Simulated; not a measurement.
# Changing one interface of CoSi2/GaP/CoSi2, part 2 of 7

Aim: how does a layer inserted at one face change the conductance of CoSi2/GaP/CoSi2? Both electrodes are CoSi2 fluorite(111) turned by 180 degrees (type B); the barrier is GaP zinc blende(111) (whole bilayers). In the first transport cell, after relaxation, the nearest pair of electrode and barrier is Si–P at 2.30 Å, along the normal, at the lower face and Si–Ga at 2.51 Å, along the normal, at the upper one. Added layers are forced onto the same net, whatever their own spacing. All share a net of side 3.843 Å, which strains the lower electrode by +1.4 % and the barrier by -1.4 %, against typed lattice constants near PBE's. The first steps treat the bulk electrodes alone.

PBE DFT, plane waves, PAW files (the session's first sound run).

So far: Set-up; Layer spacing of the electrode.

### 3. Relaxation, 14 atoms

System of this step: CoSi2/GaP/CoSi2. The cell holds 14 atoms: 6 Si, 2 Co, 3 P and 3 Ga. Its edges and angles: a = 3.843 Å, b = 3.843 Å, c = 33.965 Å, α = 90.0°, β = 90.0°, γ = 120.0°. Vacuum lies along c.

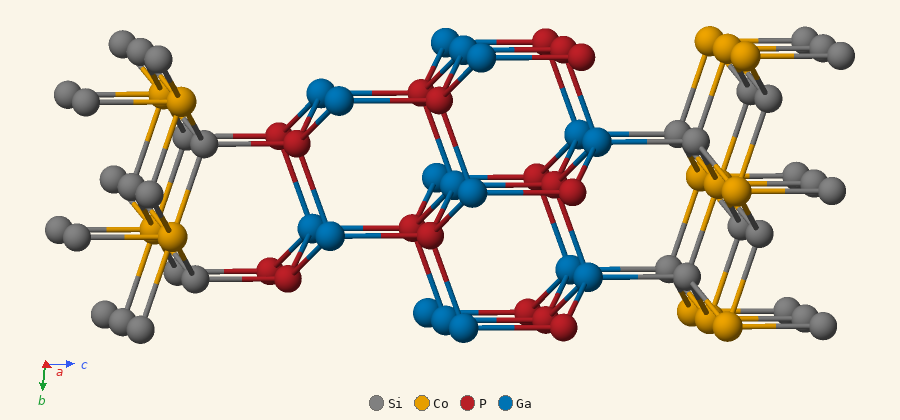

The cell of this step (silicon grey, cobalt orange, phosphorus red, gallium blue). Bonds to atoms that aren't drawn are left out. 2×2×1 cells are drawn. Some periodic images of atoms are drawn too.

The starting distances are typed guesses, too rough for a quantity that is exponential in distance. A short slab in vacuum serves: only the barrier and the layers next to it are taken over, and later cells can add or drop layers in the barrier's middle. The dipole correction removes the field that unlike faces would set up across the vacuum.

input.yaml reads:

```yaml
crystal:
  lattice:
    - [3.843, 0.0, 0.0]
    - [-1.9215, 3.3281356267, 0.0]
    - [0.0, 0.0, 33.9647770691]
  atoms:
    - { symbol: Si, position: [0.66666667, 0.33333333, 0.2355381277] }
    - { symbol: Si, position: [0.0, 0.0, 0.2806489523] }
    - { symbol: Co, position: [0.66666667, 0.33333333, 0.3032043646] }
    - { symbol: Si, position: [0.33333333, 0.66666667, 0.3257597769] }
    - { symbol: P, position: [0.33333333, 0.66666667, 0.39141603] }
    - { symbol: Ga, position: [0.66666667, 0.33333333, 0.4150550967] }
    - { symbol: P, position: [0.66666667, 0.33333333, 0.4859722967] }
    - { symbol: Ga, position: [0.0, 0.0, 0.5096113634] }
    - { symbol: P, position: [0.0, 0.0, 0.5805285634] }
    - { symbol: Ga, position: [0.33333333, 0.66666667, 0.6041676301] }
    - { symbol: Si, position: [0.33333333, 0.66666667, 0.6742402231] }
    - { symbol: Co, position: [0.0, 0.0, 0.6967956354] }
    - { symbol: Si, position: [0.66666667, 0.33333333, 0.7193510477] }
    - { symbol: Si, position: [0.0, 0.0, 0.7644618723] }
kpoints:
  mp_grid: { grid: [8, 8, 1] }
scf:
  occupations: { method: fermi_dirac, width: 0.1 }
  max_iter: 150
hamiltonian:
  xc: pbe
efield:
  axis: 3
  dipole_correction: true
relax:
  f_tol: 0.04
  max_steps: 60
output:
  forces: true
```

Launch:

```console
$ dft run input.yaml --threads 8 --pin off --max-ram 24576MiB --backend cpu --events-out ev --progress --plain --runs-dir out
```

Numbers of over 12 decimals in the logs are rounded to 6 here.

Output:

```text
[...]
Crystal: 14 atoms, lattice volume = 434.410 Å³
Basis set: ecut = 420 eV, 8453 PW (Γ), exchange–correlation on 54×54×480 points (8 copies of the dense FFT grid, shifted against one another)
Bands: 70, of which v1, the nominal top of the filled ones, is band 56 counted from 1 (55 counted from 0)
Symmetry: 6 space group operations
[...]
k-points: 10 of 64 (time reversal used)
[...]
SCF iter   1: F=—  HF=-27683.765902 eV  |F-HF|=—  |Δ(HF+E_count)|=         —  Δρ=5.90e-3  dr2=4.74e-1  ethr=1.77e-3  p=0.013 e·Å  D=5.21e-3 V/Å  ΔV_dip=-0.18 eV  dr2_dipole=1.86e-1  V_vac-E_F(+/−)=4.82/5.00 eV  ⟨swp⟩=10.2  Hψ=3770  notcnv=0  defer=4
efield: sawtooth ramp at fractional position 0.9500 (placed from the atoms, in the widest stretch of the axis that holds none; the zero of the levels goes with the place), width 0.1000; the density the first Hamiltonian is built on has a dipole p = 0.013 e·Å; the dipole correction subtracts the counter field D = 5.21e-3 V/Å, which shifts the + side's vacuum level by -0.18 eV against the − side's; the planar-averaged density in the ramp window peaks in size at 2.9e-5 e/Å³
[...]
SCF iter   2: F=—  HF=-27683.778654 eV  |F-HF|=—  |Δ(HF+E_count)|=   1.28e-2  Δρ=1.21e-2  dr2=5.06e-1  ethr=4.23e-4  p=0.017 e·Å  D=7.03e-3 V/Å  ΔV_dip=-0.24 eV  dr2_dipole=1.50e-2  V_vac-E_F(+/−)=5.00/5.24 eV  ⟨swp⟩=2.1  Hψ=1073  notcnv=0  defer=18
[...]
SCF iter   7: F=-27683.746159 eV  HF=-27683.746171 eV  |F-HF|=1.16e-5  |Δ(HF+E_count)|=   5.78e-6  Δρ=2.63e-5  dr2=1.68e-5  ethr=3.57e-8  p=0.018 e·Å  D=7.46e-3 V/Å  ΔV_dip=-0.25 eV  dr2_dipole=9.93e-7  V_vac-E_F(+/−)=5.06/5.31 eV  ⟨swp⟩=3.7  Hψ=2835  notcnv=0
SCF 1 converged in 7 iterations: F = -27683.746159 eV  dr2 = 1.68e-5
[...]
relax step   1: F+E_penalty+E_count = -27683.74615909 eV  Δ(F+E_penalty+E_count) = +0.000e0 eV  max|allowed force component| = 1.245e0 eV/Å  Δτ_max = 0.0000 Å  (7 SCF iters, dr2 threshold 4.00e-5 eV, accepted)
[...]
SCF iter   1: F=—  HF=-27683.930774 eV  |F-HF|=—  |Δ(HF+E_count)|=         —  Δρ=5.00e-3  dr2=4.47e-1  ethr=3.94e-4  p=0.018 e·Å  D=7.46e-3 V/Å  ΔV_dip=-0.25 eV  dr2_dipole=1.96e-1  V_vac-E_F(+/−)=5.02/5.28 eV  ⟨swp⟩=2.0  Hψ=2331  notcnv=0  defer=19
efield: sawtooth ramp at fractional position 0.9500 (handed on by an earlier solve), width 0.1000; the density the first Hamiltonian is built on has a dipole p = 0.018 e·Å; the dipole correction subtracts the counter field D = 7.46e-3 V/Å, which shifts the + side's vacuum level by -0.25 eV against the − side's; the planar-averaged density in the ramp window peaks in size at 5.6e-6 e/Å³
[...]
SCF iter   2: F=—  HF=-27683.911980 eV  |F-HF|=—  |Δ(HF+E_count)|=   1.88e-2  Δρ=3.89e-3  dr2=6.51e-2  ethr=3.94e-4  p=0.022 e·Å  D=9.23e-3 V/Å  ΔV_dip=-0.31 eV  dr2_dipole=6.07e-4  V_vac-E_F(+/−)=4.96/5.28 eV  ⟨swp⟩=2.3  Hψ=1056  notcnv=0  defer=19
[...]
SCF iter   8: F=-27683.898628 eV  HF=-27683.898632 eV  |F-HF|=3.67e-6  |Δ(HF+E_count)|=   4.44e-6  Δρ=3.19e-5  dr2=6.76e-6  ethr=5.31e-8  p=0.024 e·Å  D=9.79e-3 V/Å  ΔV_dip=-0.33 eV  dr2_dipole=7.93e-7  V_vac-E_F(+/−)=5.01/5.35 eV  ⟨swp⟩=4.0  Hψ=1940  notcnv=0
SCF 2 converged in 8 iterations: F = -27683.898628 eV  dr2 = 6.76e-6
relax step   2: F+E_penalty+E_count = -27683.89862787 eV  Δ(F+E_penalty+E_count) = -1.525e-1 eV  max|allowed force component| = 7.187e-1 eV/Å  Δτ_max = 0.0966 Å  (8 SCF iters, dr2 threshold 9.69e-5 eV, accepted)
SCF iter   1: F=—  HF=-27683.977705 eV  |F-HF|=—  |Δ(HF+E_count)|=         —  Δρ=4.27e-3  dr2=2.71e-1  ethr=2.21e-3  p=0.024 e·Å  D=9.80e-3 V/Å  ΔV_dip=-0.33 eV  dr2_dipole=1.90e-1  V_vac-E_F(+/−)=4.99/5.32 eV  ⟨swp⟩=4.0  Hψ=1487  notcnv=0  defer=20
[...]
SCF iter   7: F=-27683.957680 eV  HF=-27683.957695 eV  |F-HF|=1.46e-5  |Δ(HF+E_count)|=   1.35e-6  Δρ=5.35e-5  dr2=1.68e-5  ethr=2.88e-8  p=0.033 e·Å  D=1.35e-2 V/Å  ΔV_dip=-0.46 eV  dr2_dipole=1.09e-6  V_vac-E_F(+/−)=4.95/5.41 eV  ⟨swp⟩=4.8  Hψ=2408  notcnv=0
SCF 3 converged in 7 iterations: F = -27683.957680 eV  dr2 = 1.68e-5
relax step   3: F+E_penalty+E_count = -27683.95768042 eV  Δ(F+E_penalty+E_count) = -5.905e-2 eV  max|allowed force component| = 1.899e-1 eV/Å  Δτ_max = 0.0675 Å  (7 SCF iters, dr2 threshold 3.23e-5 eV, accepted)
[...]
relax step   4: F+E_penalty+E_count = -27683.96436546 eV  Δ(F+E_penalty+E_count) = -6.685e-3 eV  max|allowed force component| = 9.462e-2 eV/Å  Δτ_max = 0.0574 Å  (8 SCF iters, dr2 threshold 2.52e-6 eV, accepted)
SCF iter   1: F=—  HF=-27683.965358 eV  |F-HF|=—  |Δ(HF+E_count)|=         —  Δρ=9.70e-4  dr2=7.35e-3  ethr=3.02e-5  p=0.032 e·Å  D=1.35e-2 V/Å  ΔV_dip=-0.46 eV  dr2_dipole=2.41e-3  V_vac-E_F(+/−)=4.96/5.42 eV  ⟨swp⟩=2.0  Hψ=1286  notcnv=0  defer=20
[...]
SCF iter   8: F=-27683.965106 eV  HF=-27683.965106 eV  |F-HF|=4.84e-8  |Δ(HF+E_count)|=   3.94e-8  Δρ=3.36e-6  dr2=5.04e-8  ethr=8.93e-11  p=0.032 e·Å  D=1.32e-2 V/Å  ΔV_dip=-0.45 eV  dr2_dipole=7.23e-9  V_vac-E_F(+/−)=4.95/5.40 eV  ⟨swp⟩=4.8  Hψ=2434  notcnv=0
SCF 5 converged in 8 iterations: F = -27683.965106 eV  dr2 = 5.04e-8
relax step   5: F+E_penalty+E_count = -27683.96510577 eV  Δ(F+E_penalty+E_count) = -7.403e-4 eV  max|allowed force component| = 8.142e-3 eV/Å  Δτ_max = 0.0096 Å  (8 SCF iters, accepted)
SCF converged after 8 iterations
Free energy (F): -27683.965106 eV
[...]
Internal energy: -27683.760456 eV  (E = F + TS)
E sigma→0 (E₀):  -27683.862781 eV
Entropy (-TS):   -0.204650 eV (-14.618 meV/atom)
Fermi energy:    2.678272 eV
Dipole field:    D = 0.013316 V/Å  (p = 0.031968 e·Å, saw-weighted, corrected)
Work function:   Φ+ = 4.9519 eV   Φ− = 5.4042 eV
Levels:          The Fermi level and band energies are counted from a zero that moves with the ramp; work functions are not
[...]
--- Forces (eV/Å), atoms counted from 1 ---
  atom   1  Si    -0.00000000     0.00000000     0.00814686
  atom   2  Si    -0.00000000     0.00000000     0.00368344
  atom   3  Co    -0.00000000     0.00000000    -0.00691614
  atom   4  Si     0.00000000    -0.00000000     0.00136825
  atom   5  P     -0.00000000     0.00000000    -0.00411772
  atom   6  Ga     0.00000000    -0.00000000    -0.00409220
  atom   7  P     -0.00000000     0.00000000     0.00263486
  atom   8  Ga     0.00000000    -0.00000000    -0.00372780
  atom   9  P     -0.00000000     0.00000000     0.00388966
  atom  10  Ga     0.00000000    -0.00000000    -0.00098021
  atom  11  Si     0.00000000     0.00000000     0.00104172
  atom  12  Co    -0.00000000     0.00000000    -0.00133037
  atom  13  Si    -0.00000000     0.00000000     0.00039894
  atom  14  Si     0.00000000    -0.00000000     0.00007393
  max |Σ_I F_I| component: 7.32e-5 eV/Å
--- Relaxed structure (5 steps of the walk, 5 accepted, 0 SCFs on fresh bases) ---
  F+E_penalty+E_count = -27683.96510577 eV   max|allowed force component| = 8.142e-3 eV/Å
  atoms:
    - { symbol: Si, position: [0.666667, 0.333333, 0.233918] }
    - { symbol: Si, position: [2.4420382413433396e-17, -6.608470383688816e-17, 0.281997] }
    - { symbol: Co, position: [0.666667, 0.333333, 0.298455] }
    - { symbol: Si, position: [0.333333, 0.666667, 0.324088] }
    - { symbol: P, position: [0.333333, 0.666667, 0.391803] }
    - { symbol: Ga, position: [0.666667, 0.333333, 0.416034] }
    - { symbol: P, position: [0.666667, 0.333333, 0.486145] }
    - { symbol: Ga, position: [2.4167502968316897e-17, -6.608470383688813e-17, 0.510187] }
    - { symbol: P, position: [2.3934347454099347e-17, -6.608470383688812e-17, 0.580391] }
    - { symbol: Ga, position: [0.333333, 0.666667, 0.604624] }
    - { symbol: Si, position: [0.333333, 0.666667, 0.678493] }
    - { symbol: Co, position: [2.431973437093896e-17, -6.60847038368881e-17, 0.697836] }
    - { symbol: Si, position: [0.666667, 0.333333, 0.719922] }
    - { symbol: Si, position: [2.345456384374427e-17, -6.60847038368881e-17, 0.762858] }
```

Run time: 28 s. Hardware: 8 threads of Arm Neoverse N1, shared host; peak memory 1.5 GiB.

Step by step:

| step | energy less that of the first step (eV) | largest force component (eV/Å) |
| --- | --- | --- |
| 1 | 0.0000 | 1.2450 |
| 2 | -0.1525 | 0.7187 |
| 3 | -0.2115 | 0.1899 |
| 4 | -0.2182 | 0.0946 |
| 5 | -0.2189 | 0.0081 |

The run keeps the 6 symmetry operations that it works with, so distortions that break them were not tested.

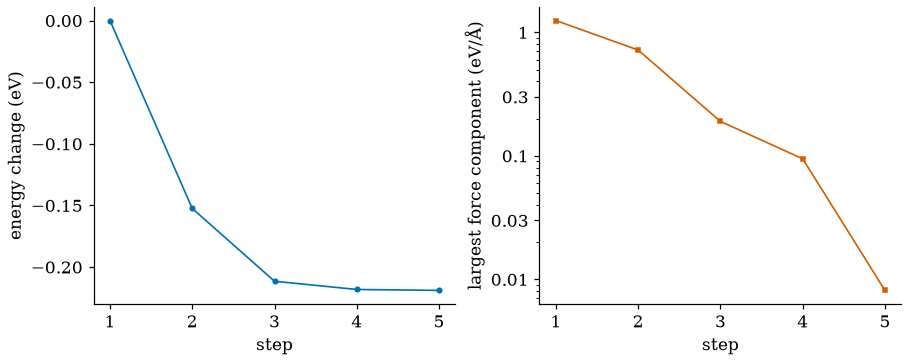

Energy and largest force along the relaxation.

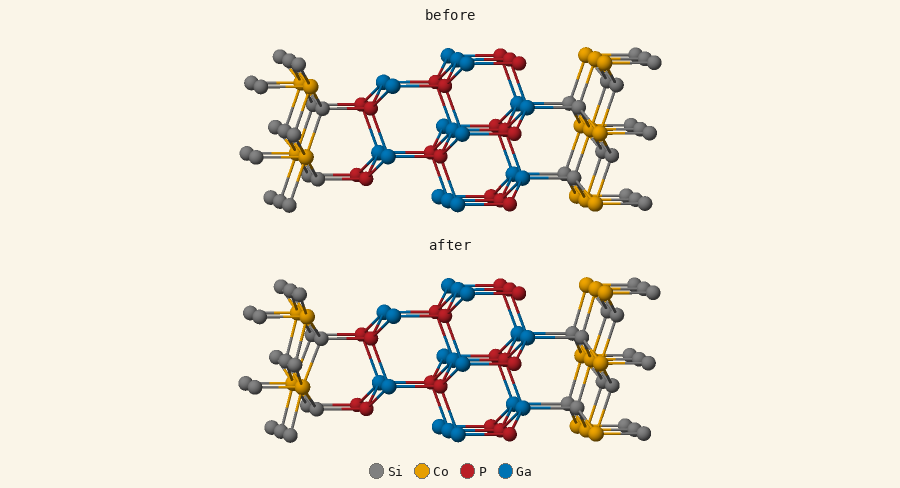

Before and after, at one scale. Bonds to atoms that aren't drawn are left out.

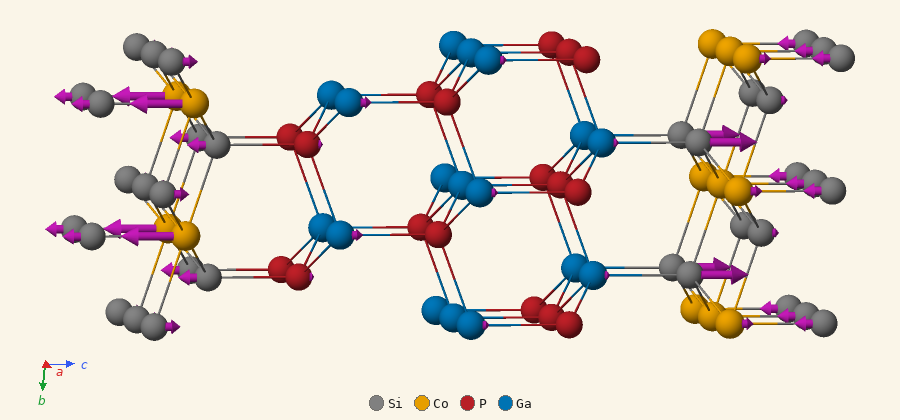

Displacements in the relaxation, exaggerated; the longest in the cell stands for 0.16 Å. Bonds to atoms that aren't drawn are left out. 2×2×1 cells are drawn. Some periodic images of atoms are drawn too.

The atoms that moved most (Å):

| atom | dx | dy | dz | length |
| --- | --- | --- | --- | --- |
| Co3 | 0.000 | 0.000 | -0.161 | 0.161 |
| Si11 | 0.000 | 0.000 | 0.144 | 0.144 |
| Si4 | 0.000 | 0.000 | -0.057 | 0.057 |
| Si1 | 0.000 | 0.000 | -0.055 | 0.055 |
| Si14 | 0.000 | 0.000 | -0.054 | 0.054 |
| Si2 | 0.000 | 0.000 | 0.046 | 0.046 |
| Co12 | 0.000 | 0.000 | 0.035 | 0.035 |
| Ga6 | 0.000 | 0.000 | 0.033 | 0.033 |

This step gave:

```
free energy               : -27683.9651 eV
Fermi energy              : 2.678 eV
work function, upper face : 4.952 eV
work function, lower face : 5.404 eV
dipole moment             : 0.03197 e·Å
dipole field              : 0.01332 V/Å
```

The largest force component on a free atom ends at 0.0081 eV/Å. The work functions of the outer faces are 5.40 and 4.95 eV.

(Continued in part 3 of 7.)

[Logs are printed without paths, hosts, clocks, repeated set-up lines and the standing remarks that a program may print on its own settings, such as how far it seeks lower states.]

[Hosts, paths, dates, database ids (printed as entryN), source tags and the programs' standing remarks are cut or masked in the printed files.]
